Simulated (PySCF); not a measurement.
# NEVPT2(2,2)/STO-3G run of MgO (magnesium oxide)

Aim: the energy change on altering one bond length of MgO (magnesium oxide) at NEVPT2(2,2)/STO-3G, from 2 runs. 

The calculation is run with PySCF 2.14.0.

21 further runs of the same task are left out: 7 that didn't finish, 14 set aside as unsound or not needed.

## 1. Starting point

MgO has 2 atoms, charge 0, and is taken as a singlet. As SMILES, `[O]=[Mg]`. Geometry: a GFN2-xTB relaxation, a rough one for these elements and not checked as a minimum.

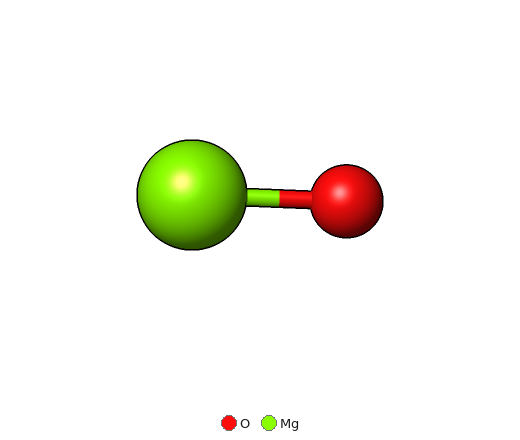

The structure, seen from a chosen angle (oxygen red, magnesium green).

## 2. The energy at NEVPT2(2,2)/STO-3G

job.py reads:

```python
import numpy
from pyscf import gto, scf, mp, mcscf, mrpt

mol = gto.Mole()
mol.atom = '''
O      0.000000     0.000000     0.000000
Mg     0.000000     0.000000     3.102874
'''
mol.charge = 0
mol.basis = 'sto-3g'
mol.unit = 'bohr'
mol.spin = 0
mol.max_memory = 1860
mol.verbose = 3
mol.build()

calc0 = mol.RHF()
calc0.conv_tol = 1e-10
calc0.kernel()
if not calc0.converged:
    calc0 = calc0.newton().run(calc0.mo_coeff, calc0.mo_occ)

pt = mp.MP2(scf.addons.convert_to_uhf(calc0)).run()
noons, natorbs = mcscf.addons.make_natural_orbitals(pt)
print('natural occupations', numpy.round(noons[:40], 4))
cas = mcscf.CASSCF(calc0, 2, 2)
cas.fix_spin_(ss=0.0)
cas.natorb = True
cas.kernel(natorbs)
e_pt2 = mrpt.NEVPT(cas).kernel()
etot = cas.e_tot + e_pt2
print(f'total energy: {etot:.8f} hartree')
```

Launch:

```
$ OMP_NUM_THREADS=1 python job.py
```

Log:

```text
converged SCF energy = -270.769324241224
E(UMP2) = -270.8730568878  E_corr = -0.103732646575926
E(SCS-UMP2) = -270.874620719666  E_corr = -0.105296478442586
natural occupations [2.     2.     1.9997 1.9981 1.9981 1.998  1.995  1.9811 1.9811 1.8894
 0.1077 0.0228 0.0228 0.006 ]
CASSCF energy = -270.844622150483
CASCI E = -270.844622150483  E(CI) = -0.747360376996767  S^2 = 0.0000000
Sr    (-1)',   E = -0.00000000000042
Si    (+1)',   E = -0.00000000000002
Sijrs (0)  ,   E = -0.02082706739327
Sijr  (+1) ,   E = -0.00495401705278
Srsi  (-1) ,   E = -0.00275808392605
Srs   (-2) ,   E = -0.00124947234949
Sij   (+2) ,   E = -0.00090418163272
Sir   (0)' ,   E = -0.01118680857622
Nevpt2 Energy = -0.041879630930963
total energy: -270.88650178 hartree
```

It took 0.68 s on 1 thread of Arm Neoverse V2, shared host; peak memory 0.12 GiB.

## 3. The distorted shape

job.py reads:

```python
import numpy
from pyscf import gto, scf, mp, mcscf, mrpt

mol = gto.M(
    atom=[
    ('O', (0.000000, 0.000000, -0.821030)),
    ('Mg', (0.000000, 0.000000, 1.641970)),
],
    verbose=3,
    max_memory=1860,
    basis='sto-3g',
    spin=0,
)

myscf = scf.RHF(mol)
myscf.conv_tol = 1e-10
myscf.kernel()
if not myscf.converged:
    myscf = myscf.newton().run(myscf.mo_coeff, myscf.mo_occ)

pt = mp.MP2(scf.addons.convert_to_uhf(myscf)).run()
noons, natorbs = mcscf.addons.make_natural_orbitals(pt)
print('natural occupations', numpy.round(noons[:40], 4))
cas = mcscf.CASSCF(myscf, 2, 2)
cas.fix_spin_(ss=0.0)
cas.natorb = True
cas.kernel(natorbs)
e_pt2 = mrpt.NEVPT(cas).kernel()
e_final = cas.e_tot + e_pt2
print(f'total energy: {e_final:.8f} hartree')
```

Launch:

```
$ OMP_NUM_THREADS=1 python job.py
```

Log:

```text
converged SCF energy = -270.706706905509
E(UMP2) = -270.764419370454  E_corr = -0.0577124649444938
E(SCS-UMP2) = -270.770524278157  E_corr = -0.0638173726472246
natural occupations [2.     2.     1.9998 1.9978 1.9978 1.9977 1.9973 1.9973 1.9932 1.9437
 0.0441 0.011  0.011  0.0093]
CASSCF energy = -270.732808929053
CASCI E = -270.732808929053  E(CI) = -0.590200081511682  S^2 = 0.0000000
Sr    (-1)',   E = -0.00000000000902
Si    (+1)',   E = -0.00000000000415
Sijrs (0)  ,   E = -0.01403896061389
Sijr  (+1) ,   E = -0.00766605650809
Srsi  (-1) ,   E = -0.00086177699529
Srs   (-2) ,   E = -0.00606582937232
Sij   (+2) ,   E = -0.00272597331494
Sir   (0)' ,   E = -0.00331722936300
Nevpt2 Energy = -0.034675826180693
total energy: -270.76748476 hartree
```

It took 0.72 s on 1 thread of Arm Neoverse V2, shared host; peak memory 0.12 GiB.

## 4. Results

Level: NEVPT2(2,2)/STO-3G.

```
                                                          quantity          value
                                         first shape: total energy  -270.88650 Eh
                 first shape: dipole moment (Hartree–Fock density)         5.22 D
                  first shape: HOMO energy (Hartree–Fock orbitals)       -3.12 eV
                  first shape: LUMO energy (Hartree–Fock orbitals)        8.16 eV
                first shape: HOMO–LUMO gap (Hartree–Fock orbitals)       11.28 eV
                                     distorted shape: total energy  -270.76748 Eh
             distorted shape: dipole moment (Hartree–Fock density)         3.11 D
              distorted shape: HOMO energy (Hartree–Fock orbitals)       -2.38 eV
              distorted shape: LUMO energy (Hartree–Fock orbitals)        7.84 eV
            distorted shape: HOMO–LUMO gap (Hartree–Fock orbitals)       10.21 eV
energy change with the O1–Mg2 bond stretched from 1.642 to 2.463 Å       3.239 eV
```

**Reading.** With the O1–Mg2 bond stretched from 1.642 to 2.463 Å the energy rises by 3.24 eV (312 kJ/mol). The first shape isn't relaxed at this level, so the change isn't measured from a minimum. The minimal basis adds a large error of its own.
